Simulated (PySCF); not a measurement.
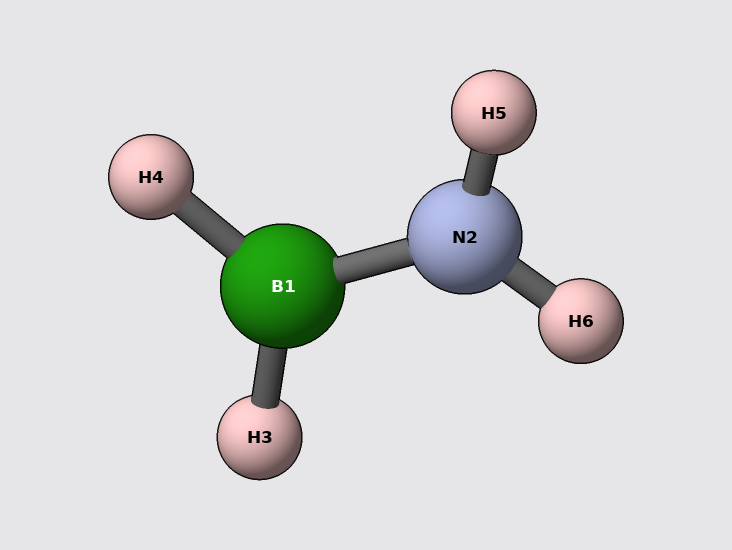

The questions are on isotropic NMR shieldings of the H atoms. The computed structure is the end point of a PBE0-D3(BJ)/def2-SVP optimisation. No frequency run is at hand to confirm it as a minimum. Level of theory: GIAO ωB97X-D/pcSseg-2 NMR shielding, non-relativistic, gas phase (PySCF 2.14.0).

Give the isotropic NMR shieldings of the H atoms atom by atom.

```json
{"atom": "H3", "σ (ppm)": "26.53"}
{"atom": "H4", "σ (ppm)": "26.53"}
{"atom": "H5", "σ (ppm)": "27.03"}
{"atom": "H6", "σ (ppm)": "27.03"}
```

Cost: the wB97X-D/pcSseg-2 NMR shielding run behind this (6 atoms in its input) needed 4.6 s on one thread of Intel Xeon Platinum 8488C, with a peak memory of 0.43 GiB. The host was shared with other jobs, which can slow a run.
